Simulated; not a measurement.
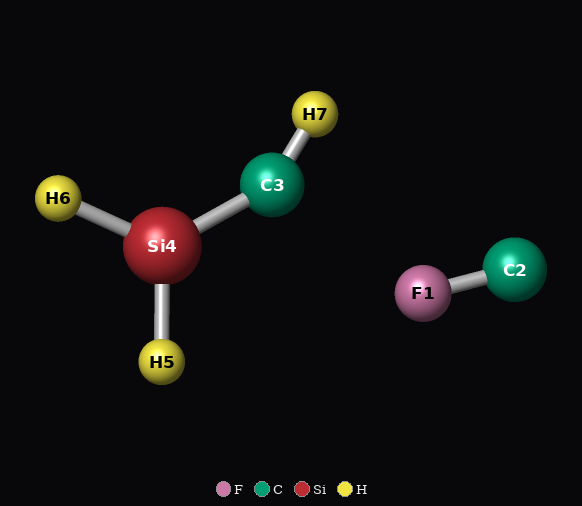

Atoms carry their numbers in the input. The geometry was computed by an optimisation with PBE-D4/def2-SVP. No frequency run is at hand to confirm it as a minimum.

Give the bond lengths.

```json
{"bond": "F1–C2", "length (Å)": "1.250"}
{"bond": "C3–Si4", "length (Å)": "1.691"}
{"bond": "C3–H7", "length (Å)": "1.096"}
{"bond": "Si4–H5", "length (Å)": "1.500"}
{"bond": "Si4–H6", "length (Å)": "1.508"}
```

Timing: the calculation behind this (7 atoms in its input) took 82 s of wall time on 2 threads of Arm Neoverse V1. The host was shared with other jobs. The program was a development build.
